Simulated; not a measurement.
# Random alloy of the diamond Si-C (dilute carbon) line, x = 0.0312 (64 atoms): support functions against a reference

Wanted: errors and times of a linear-scaling basis for random alloy of the diamond Si-C (dilute carbon) line, x = 0.0312 (64 atoms). A setting counts as converged where the r.m.s. difference of forces stays under 1 % of the r.m.s. force.

Main program and level: unnamed code; Kohn-Sham DFT, PBE, PAW (set soft_2), plane waves.

## 1. The starting structure

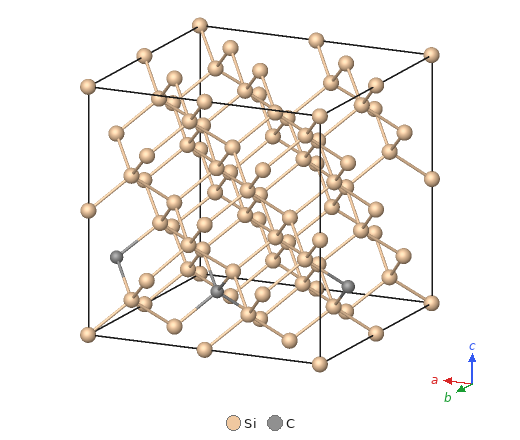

The starting structure, seen from a free direction (silicon light orange, carbon grey). Bonds to atoms that aren't drawn are left out. Some periodic images of atoms are drawn too.

The cell holds 64 atoms: 62 Si and 2 C. Cell: a = 10.820 Å, b = 10.820 Å, c = 10.820 Å, α = 90.0°, β = 90.0°, γ = 90.0°. It derives from Si (diamond Si-C (dilute carbon)) and C, repeated 2×2×2. Diamond Si-C (dilute carbon): 64 atoms, 2 of 64 Si sites given to C at random, cell and internal coordinates interpolated linearly between the end members (Vegard's rule); not relaxed, displaced by a Gaussian of 0.02 Å. Lattice constants are starting values near those of PBE.

What the set-up can't give: The host structure and its lattice constant were typed by rule, without a check against the phase diagram. Only the Γ point is sampled, in a cell whose shortest periodic width is 11 Å.

## 2. Plane-wave single point

The first run uses the default basis; a harder plane-wave run follows as the reference for the support functions.

Contents of input.yaml:

```yaml
crystal:
  lattice:
    - [10.82026, 0.0, 0.0]
    - [0.0, 10.82026, 0.0]
    - [0.0, 0.0, 10.82026]
  atoms:
    - { symbol: Si, position: [0.003, 0.99887, 0.99902] }
    - { symbol: Si, position: [0.12302, 0.1266, 0.12075] }
    - { symbol: Si, position: [0.00323, 0.24859, 0.25059] }
    - { symbol: Si, position: [0.12454, 0.3777, 0.37119] }
    - { symbol: Si, position: [0.2494, 0.99929, 0.2521] }
    - { symbol: Si, position: [0.37297, 0.12468, 0.37338] }
    - { symbol: Si, position: [0.25008, 0.25108, 0.99797] }
    - { symbol: Si, position: [0.37712, 0.37667, 0.12593] }
    - { symbol: Si, position: [0.00167, 0.99874, 0.49977] }
    - { symbol: Si, position: [0.12327, 0.1245, 0.62598] }
    - { symbol: Si, position: [0.99872, 0.24927, 0.74873] }
    - { symbol: Si, position: [0.12344, 0.37376, 0.87498] }
    - { symbol: Si, position: [0.24793, 0.00043, 0.75307] }
    - { symbol: Si, position: [0.37637, 0.12465, 0.87336] }
    - { symbol: Si, position: [0.24862, 0.25313, 0.50009] }
    - { symbol: Si, position: [0.37382, 0.37535, 0.62888] }
    - { symbol: Si, position: [0.00022, 0.50114, 0.00055] }
    - { symbol: Si, position: [0.12435, 0.62289, 0.12435] }
    - { symbol: C, position: [0.99961, 0.75108, 0.25155] }
    - { symbol: Si, position: [0.12672, 0.87553, 0.37664] }
    - { symbol: Si, position: [0.24861, 0.50232, 0.25095] }
    - { symbol: Si, position: [0.37445, 0.6259, 0.37486] }
    - { symbol: Si, position: [0.25209, 0.75281, 0.00404] }
    - { symbol: Si, position: [0.37242, 0.87233, 0.12407] }
    - { symbol: Si, position: [0.0003, 0.50162, 0.50058] }
    - { symbol: Si, position: [0.12126, 0.62443, 0.62653] }
    - { symbol: Si, position: [0.00043, 0.75141, 0.74959] }
    - { symbol: Si, position: [0.12463, 0.87534, 0.87576] }
    - { symbol: Si, position: [0.25037, 0.50022, 0.74876] }
    - { symbol: Si, position: [0.3757, 0.62523, 0.87709] }
    - { symbol: Si, position: [0.25222, 0.75034, 0.49931] }
    - { symbol: Si, position: [0.37382, 0.87578, 0.62514] }
    - { symbol: Si, position: [0.49936, 8.0e-05, 0.99885] }
    - { symbol: Si, position: [0.62629, 0.12417, 0.12726] }
    - { symbol: Si, position: [0.50075, 0.2511, 0.24798] }
    - { symbol: Si, position: [0.62531, 0.37637, 0.37324] }
    - { symbol: Si, position: [0.74951, 6.0e-05, 0.24746] }
    - { symbol: Si, position: [0.87558, 0.12656, 0.37341] }
    - { symbol: Si, position: [0.75065, 0.24757, 0.99993] }
    - { symbol: Si, position: [0.87201, 0.37707, 0.12576] }
    - { symbol: Si, position: [0.49995, 0.99857, 0.50235] }
    - { symbol: Si, position: [0.62864, 0.12157, 0.62728] }
    - { symbol: Si, position: [0.50301, 0.25062, 0.74778] }
    - { symbol: Si, position: [0.6266, 0.37467, 0.87388] }
    - { symbol: Si, position: [0.74773, 0.00102, 0.75147] }
    - { symbol: Si, position: [0.87385, 0.12596, 0.87288] }
    - { symbol: Si, position: [0.75148, 0.25009, 0.49966] }
    - { symbol: Si, position: [0.87481, 0.37661, 0.62639] }
    - { symbol: Si, position: [0.50098, 0.50025, 0.00014] }
    - { symbol: C, position: [0.62614, 0.62543, 0.12626] }
    - { symbol: Si, position: [0.49943, 0.7455, 0.25192] }
    - { symbol: Si, position: [0.62904, 0.87582, 0.37481] }
    - { symbol: Si, position: [0.74975, 0.49978, 0.25003] }
    - { symbol: Si, position: [0.87293, 0.62404, 0.37316] }
    - { symbol: Si, position: [0.75046, 0.74945, 0.00092] }
    - { symbol: Si, position: [0.87468, 0.87682, 0.12539] }
    - { symbol: Si, position: [0.50405, 0.49649, 0.4988] }
    - { symbol: Si, position: [0.62667, 0.62967, 0.62454] }
    - { symbol: Si, position: [0.50008, 0.74958, 0.75246] }
    - { symbol: Si, position: [0.62447, 0.87626, 0.87441] }
    - { symbol: Si, position: [0.74765, 0.50058, 0.75093] }
    - { symbol: Si, position: [0.87739, 0.6248, 0.87386] }
    - { symbol: Si, position: [0.75104, 0.75044, 0.50052] }
    - { symbol: Si, position: [0.87486, 0.87714, 0.62568] }
kpoints:
  mp_grid: { grid: [1, 1, 1] }
hamiltonian:
  xc: pbe
scf:
  occupations: { method: fixed }
output:
  forces: true
  stress: true
  populations: true
  dos:
    method: { smearing: { sigma: 0.1 } }
    de: 0.1
    projected: { site_lists: { C: [C], Si: [Si] } }
  eigenvalues: true
  write_density: true
  write_potential: true
  volumetric_format: npy
  elf: true
```

Launch:

```console
$ dft run input.yaml --threads 4 --pin off --max-ram 8192MiB --backend cpu --events-out ev --progress --plain --runs-dir out
```

Numbers of over 12 decimals in the logs are rounded to 6 here.

Log:

```text
Engine: dft, aarch64-unknown-linux-gnu
Pseudopotentials: kind: paw
Pseudopotential: Si, paw, valence charge 4, recommended cutoff 420 eV (normal), Si.paw
Pseudopotential: C, paw, valence charge 4, recommended cutoff 420 eV (normal), C.paw
[... 5 lines on functional and potentials left out ...]
Crystal: 64 atoms, lattice volume = 1266.815 Å³
Basis set: ecut = 420 eV, 24837 PW (Γ), exchange–correlation on 150×150×150 points (8 copies of the dense FFT grid, shifted against one another)
Bands: 192, of which v1, the nominal top of the filled ones, is band 128 counted from 1 (127 counted from 0)
Symmetry: 1 space group operations
Space group: P1 (ITA 1), of the structure as read, at distance tolerance 1.1e-4 Å
k-points: 1
[... 5 lines on functional and potentials left out ...]
Initial density: superposition of atomic densities (neutral atoms: chi_scale 0, normalization atom), corrected by the library's trained network
Initial wavefunctions: pseudopotential atomic-orbital guess
Functional: x = pbe(κ = 0.804, μ = 0.219515), c = pbe(β = 0.066725)
SCF iter   1: F=—  HF=-39908.087637 eV  |F-HF|=—  |Δ(HF+E_count)|=         —  Δρ=2.51e-3  dr2=1.39e-1  ethr=1.77e-3  ⟨swp⟩=5.0  Hψ=711  notcnv=0  defer=60
preconditioner: auto → Resta (q_TF=auto, 2.090 Å⁻¹)  ε∞=5.4  [insulator: Δε(μ)=0.398 eV  Ē_g=7.991 eV  n_scr=178 (ndim 8)  ℏωp=16.7 eV  f_vac=0.000  ε∞_Penn≈5.4]
SCF iter   2: F=—  HF=-39908.065519 eV  |F-HF|=—  |Δ(HF+E_count)|=   2.21e-2  Δρ=1.50e-3  dr2=4.82e-2  ethr=5.42e-5  ⟨swp⟩=1.0  Hψ=221  notcnv=0  defer=60
SCF iter   3: F=—  HF=-39908.056681 eV  |F-HF|=—  |Δ(HF+E_count)|=   8.84e-3  Δρ=3.68e-4  dr2=2.93e-3  ethr=1.88e-5  ⟨swp⟩=2.0  Hψ=220  notcnv=0  defer=62
SCF iter   4: F=—  HF=-39908.057274 eV  |F-HF|=—  |Δ(HF+E_count)|=   5.93e-4  Δρ=2.68e-4  dr2=1.53e-3  ethr=1.15e-6  ⟨swp⟩=2.0  Hψ=258  notcnv=0  defer=60
SCF iter   5: F=—  HF=-39908.057302 eV  |F-HF|=—  |Δ(HF+E_count)|=   2.80e-5  Δρ=8.69e-5  dr2=1.19e-4  ethr=5.96e-7  ⟨swp⟩=2.0  Hψ=239  notcnv=0  defer=58
SCF iter   6: F=—  HF=-39908.057500 eV  |F-HF|=—  |Δ(HF+E_count)|=   1.98e-4  Δρ=2.25e-5  dr2=1.17e-5  ethr=4.64e-8  ⟨swp⟩=2.0  Hψ=262  notcnv=0  defer=58
SCF iter   7: F=—  HF=-39908.056859 eV  |F-HF|=—  |Δ(HF+E_count)|=   6.41e-4  Δρ=9.84e-6  dr2=2.23e-6  ethr=4.58e-9  ⟨swp⟩=2.0  Hψ=262  notcnv=0  defer=58
SCF iter   8: F=-39908.056859 eV  HF=-39908.056859 eV  |F-HF|=1.36e-7  |Δ(HF+E_count)|=   1.93e-7  Δρ=2.76e-6  dr2=7.85e-8  ethr=3.91e-11  ⟨swp⟩=28.0  Hψ=2193  notcnv=0
SCF 1 converged in 8 iterations: F = -39908.056859 eV  dr2 = 7.85e-8
  greatest PAW one-centre occupation: 0.637 electrons in one spin orbital (limit 2), on the C atom at site 18 (counted from 0), in its partial waves of l = 0
SCF converged after 8 iterations
Free energy (F): -39908.056859 eV
Harris-Foulkes:  -39908.056859 eV  (|F-HF|=1.36e-7)
Internal energy: -39908.056859 eV  (E = F + TS)
E sigma→0 (E₀):  -39908.056859 eV
Fermi energy:    6.245073 eV
--- Per-component energies (eV) ---
  E_band       = 294.644522
  E_kinetic    = 2681.066008
  E_local      = -1941.727351  (includes V_loc(G=0)·N_el)
  E_nonlocal   = 1661.662450
  E_hartree    = 536.831333
  E_xc         = -3513.217253
  E_vxc        = -3011.587069  (∫ρ·V_xc dr)
  E_paw        = -31993.532840  (= ΣΔE_a)
  E_vpaw       = -168.431266  (= ΣTr[D̂ρ^β])
  E_aug_tail   = 0.000379  (compensation charges beyond the density's cutoff)
  E_ewald      = -7339.139585
  E_smearing   = -0.000000  (= −TS)
  E_closure    = 0.000000  (closes the sum)
  Σ components = -39908.056859   (vs F -39908.056859, Δ=0.00e0)
--- Forces (eV/Å), atoms counted from 1 ---
  atom   1  Si    -0.71745258     0.16844070    -0.08920015
  atom   2  Si     0.61544667    -0.24424629     0.47107113
  atom   3  Si    -0.56626033     0.41081360    -0.35793551
  atom   4  Si     0.03402035    -0.14190143     0.64064118
  atom   5  Si    -0.25896609     0.09696840    -0.70800038
  atom   6  Si     0.40727211     0.24367395     0.48777491
  atom   7  Si     0.31103057     0.01361942     0.11451073
  atom   8  Si    -0.40460717     0.06413522    -0.17982563
  atom   9  Si    -0.38858393     0.20870130    -0.09964422
  atom  10  Si     0.33912377     0.11723424    -0.20837033
  atom  11  Si    -0.01453750     0.17949521     0.09520228
  atom  12  Si     0.17010542     0.23801874    -0.15422169
  atom  13  Si     0.19405802     0.00651875    -0.42409528
  atom  14  Si    -0.00221211     0.28215060     0.07596822
[...]
atom  63  Si     0.33080219     0.24064816    -0.21877318
  atom  64  Si    -0.03991375    -0.08601478    -0.00491217
  max |Σ_I F_I| component: 1.56e-5 eV/Å
--- Stress (GPa, compression-positive) ---
        1.730586       0.135758      -0.142986
        0.135758       1.762300       0.241762
       -0.142986       0.241762       1.769413
  P = ⅓ Tr σ = 1.7541 GPa (17.541 kbar)
--- Band table (eV) ---
  k-point 0: bands = ["-5.8116", "-4.7788", "-4.7616", "-4.7362", [... 176 levels ...], "10.4655", "10.5195", "10.5659", "10.5950", "10.6278", "10.6429", "10.7239", "10.7502", "10.7806", "10.7983", "10.8398", "10.8653"]
--- Löwdin populations: 64 sites ---
  site symbol       q [e]
     0     Si      3.9695
     1     Si      3.9648
     2     Si      3.9667
[...]
63     Si      3.9613
  spilling = 0.009290 (of n_electrons = 256.000000)
```

Run time: 9 s. Hardware: 4 threads of Arm Neoverse V2, shared host; peak memory 1.1 GiB.

The run gave:

```
free energy                                      : -39908.0569 eV
free energy per atom                             : -623.5634 eV/atom
SCF cycles                                       : 8
pressure                                         : 1.754 GPa
r.m.s. force component                           : 0.6207 eV/Å
longest force                                    : 2.829 eV/Å
Fermi energy                                     : 6.245 eV
gap (highest filled to lowest empty level) : 0.3643 eV
spilling of the projection                       : 0.00929
```

The r.m.s. force component of 0.62 eV/Å and the pressure of 1.8 GPa set the scale for the differences below.

## 3. Plane waves at 750 eV (750 eV)

The grid of the support functions holds more waves than the default cutoff, so they are judged against a harder plane-wave run.

input.yaml, the sections that differ from step 2:

```yaml
output:
  forces: true
  eigenvalues: true
basis:
  ecutwfc: "750 eV"
# crystal, kpoints, hamiltonian, scf: as in step 2
```

Log:

```text
[...]
Crystal: 64 atoms, lattice volume = 1266.815 Å³
Basis set: ecut = 750 eV, 58893 PW (Γ), exchange–correlation on 200×200×200 points (8 copies of the dense FFT grid, shifted against one another)
Bands: 192, of which v1, the nominal top of the filled ones, is band 128 counted from 1 (127 counted from 0)
Symmetry: 1 space group operations
[...]
k-points: 1
[...]
SCF iter   1: F=—  HF=-39908.109944 eV  |F-HF|=—  |Δ(HF+E_count)|=         —  Δρ=2.52e-3  dr2=1.39e-1  ethr=1.77e-3  ⟨swp⟩=5.0  Hψ=712  notcnv=0  defer=59
[...]
SCF iter   3: F=—  HF=-39908.078821 eV  |F-HF|=—  |Δ(HF+E_count)|=   8.69e-3  Δρ=4.00e-4  dr2=3.51e-3  ethr=1.88e-5  ⟨swp⟩=2.0  Hψ=220  notcnv=0  defer=18
automatic band count: iteration 3 solves 148 bands in place of 192: the levels show a gap, and the empty bands left out lie too high to hold charge; the band table lists the bands solved (type scf.n_extra_bands for more)
SCF iter   4: F=—  HF=-39908.079195 eV  |F-HF|=—  |Δ(HF+E_count)|=   3.74e-4  Δρ=2.60e-4  dr2=1.38e-3  ethr=1.37e-6  ⟨swp⟩=2.0  Hψ=257  notcnv=0  defer=18
[...]
SCF iter   8: F=-39908.078844 eV  HF=-39908.078844 eV  |F-HF|=1.26e-7  |Δ(HF+E_count)|=   1.28e-7  Δρ=2.33e-6  dr2=5.85e-8  ethr=3.91e-11  ⟨swp⟩=14.0  Hψ=860  notcnv=0
SCF 1 converged in 8 iterations: F = -39908.078844 eV  dr2 = 5.85e-8
[...]
SCF converged after 8 iterations
Free energy (F): -39908.078844 eV
[...]
Internal energy: -39908.078844 eV  (E = F + TS)
E sigma→0 (E₀):  -39908.078844 eV
Fermi energy:    6.244919 eV
[...]
Σ components = -39908.078844   (vs F -39908.078844, Δ=0.00e0)
--- Forces (eV/Å), atoms counted from 1 ---
  atom   1  Si    -0.71745448     0.16851372    -0.08923524
  atom   2  Si     0.61547393    -0.24426427     0.47111898
  atom   3  Si    -0.56627852     0.41082478    -0.35795630
  atom   4  Si     0.03402016    -0.14193777     0.64069596
[...]
atom  64  Si    -0.03988495    -0.08606361    -0.00492672
  max |Σ_I F_I| component: 9.07e-6 eV/Å
--- Band table (eV) ---
[...]
```

Elapsed: 11 s, on 4 threads; peak memory 2.2 GiB.

Forces differ from the reference by 0.058 meV/Å r.m.s., 0.0094 % of their size, well within a tolerance of 1 %; the energy by -0.34 meV/atom.

## 4. Support functions medium

The cell is solved in localised support functions. Besides, the program derives a nominal cutoff of 420 eV for this run, against the reference's 750.

This step: Kohn-Sham DFT, PBE, PAW (set soft_2), localised support functions (medium).

input.yaml, the sections that differ from step 3:

```yaml
scf:
  occupations: { method: fixed }
  eigensolver: { kind: { support_functions: { accuracy: medium } } }
  max_iter: 150
# crystal, kpoints, hamiltonian, output: as in step 3
# basis: removed
```

Log:

```text
Warning: scf.eigensolver.kind.support_functions: disabling space-group detection — the functions' gradient is summed over unrotated k-points, so no spatial operation reduces the k-mesh or symmetrises the density; time reversal is kept, so that k and −k are solved as one point where they differ and the mesh holds both, and exact exchange and, on two spinor components, a DFT+U term hold to it where the run has them: [...]
settings of this run that can trade accuracy for cost: scf.eigensolver.kind.support_functions [...]
[...]
Crystal: 64 atoms, lattice volume = 1266.815 Å³
Basis set: ecut = 420 eV, 24837 PW (Γ), exchange–correlation on 150×150×150 points (8 copies of the dense FFT grid, shifted against one another)
Bands: 154, of which v1, the nominal top of the filled ones, is band 128 counted from 1 (127 counted from 0)
Symmetry: 1 space group operations
k-points: 1
[...]
SCF iter   1: F=—  HF=-39900.117485 eV  |F-HF|=—  |Δ(HF+E_count)|=         —  Δρ=4.17e-2  dr2=2.28e1  ethr=1.00e-1
[...]
SCF iter   9: F=—  HF=-39908.074571 eV  |F-HF|=—  |Δ(HF+E_count)|=   7.95e-4  Δρ=1.70e-5  dr2=4.17e-6  ethr=5.88e-8  κ⁻¹=5.8e-7(r=7)
SCF iter  10: F=-39908.075179 eV  HF=-39908.075179 eV  |F-HF|=2.83e-7  |Δ(HF+E_count)|=   6.08e-4  Δρ=8.04e-6  dr2=1.28e-6  ethr=1.63e-9
SCF 1 converged in 10 iterations: F = -39908.080392 eV  dr2 = 1.28e-6
[...]
SCF converged after 10 iterations
Stability not checked: this state was not tested for a lower state beside it, because the mixer in use, unlike msr1, does not test its closes by its own steps (another_mixer; see scf.mixing.algorithm and scf.lower_state_search)
Free energy (F): -39908.080392 eV
[...]
Internal energy: -39908.080392 eV  (E = F + TS)
E sigma→0 (E₀):  -39908.080392 eV
Fermi energy:    6.244941 eV
[...]
Σ components = -39908.080392   (vs F -39908.080392, Δ=0.00e0)
--- Forces (eV/Å), atoms counted from 1 ---
  atom   1  Si    -0.71744015     0.16854959    -0.08929267
  atom   2  Si     0.61547320    -0.24439539     0.47115779
  atom   3  Si    -0.56625780     0.41092045    -0.35793554
  atom   4  Si     0.03405774    -0.14209163     0.64083362
[...]
atom  64  Si    -0.03985963    -0.08598689    -0.00488688
  max |Σ_I F_I| component: 4.04e-4 eV/Å
--- Band table (eV) ---
[...]
```

Elapsed: 39 s, on 4 threads; peak memory 2.1 GiB.

The program notes that the band table was not solved further than the SCF left it and it switched symmetry off.

Keys that differ from the reference: basis.ecutwfc removed, support_functions.accuracy = "medium" and scf.max_iter = 150.

Forces differ from the reference by 0.084 meV/Å r.m.s., 0.014 % of their size, well within a tolerance of 1 %. It took 3.6 times the reference's time (shared host, so rough). The two runs also began from different starting densities, which bears on cycles and time.

## 5. Support functions low

The cell is solved in localised support functions. Besides, the program derives a nominal cutoff of 420 eV for this run, against the reference's 750.

This step: Kohn-Sham DFT, PBE, PAW (set soft_2), localised support functions (low).

input.yaml, the sections that differ from step 4:

```yaml
scf:
  occupations: { method: fixed }
  eigensolver: { kind: { support_functions: { accuracy: low } } }
  max_iter: 150
# crystal, kpoints, hamiltonian, output: as in step 4
```

Log:

```text
[...]
Crystal: 64 atoms, lattice volume = 1266.815 Å³
Basis set: ecut = 420 eV, 24837 PW (Γ), exchange–correlation on 150×150×150 points (8 copies of the dense FFT grid, shifted against one another)
Bands: 154, of which v1, the nominal top of the filled ones, is band 128 counted from 1 (127 counted from 0)
Symmetry: 1 space group operations
k-points: 1
[...]
SCF iter   1: F=—  HF=-39900.117485 eV  |F-HF|=—  |Δ(HF+E_count)|=         —  Δρ=4.17e-2  dr2=2.28e1  ethr=1.00e-1
[...]
SCF iter   8: F=—  HF=-39908.073776 eV  |F-HF|=—  |Δ(HF+E_count)|=   1.33e-3  Δρ=7.62e-5  dr2=1.50e-4  ethr=7.28e-8  κ⁻¹=4.3e-6(r=6)
SCF iter   9: F=-39908.074571 eV  HF=-39908.074571 eV  |F-HF|=4.79e-7  |Δ(HF+E_count)|=   7.95e-4  Δρ=1.70e-5  dr2=4.17e-6  ethr=5.88e-8
SCF 1 converged in 9 iterations: F = -39908.080392 eV  dr2 = 4.17e-6
[...]
SCF converged after 9 iterations
[...]
Free energy (F): -39908.080392 eV
[...]
Internal energy: -39908.080392 eV  (E = F + TS)
E sigma→0 (E₀):  -39908.080392 eV
Fermi energy:    6.244780 eV
[...]
Σ components = -39908.080392   (vs F -39908.080392, Δ=0.00e0)
--- Forces (eV/Å), atoms counted from 1 ---
  atom   1  Si    -0.71751119     0.16858734    -0.08927663
  atom   2  Si     0.61549534    -0.24440341     0.47116430
  atom   3  Si    -0.56623693     0.41092412    -0.35797792
  atom   4  Si     0.03404674    -0.14212915     0.64087030
[...]
atom  64  Si    -0.03983259    -0.08594391    -0.00488187
  max |Σ_I F_I| component: 2.58e-4 eV/Å
--- Band table (eV) ---
[...]
```

Run time: 35 s. Hardware: 4 threads; peak memory 2.1 GiB.

Keys that differ from the reference: basis.ecutwfc removed, support_functions.accuracy = "low" and scf.max_iter = 150.

Forces differ from the reference by 0.14 meV/Å r.m.s., 0.023 % of their size, well within a tolerance of 1 %. It took 3.2 times the reference's time (shared host, so rough). The two runs also began from different starting densities, which bears on cycles and time.

[end of part 1 of 3]

[Logs are printed without paths, hosts, clocks, repeated set-up lines and the standing remarks that a program may print on its own settings, such as how far it seeks lower states.]

[Hosts, paths, dates, database ids (printed as entryN), source tags and the programs' standing remarks are cut or masked in the printed files.]
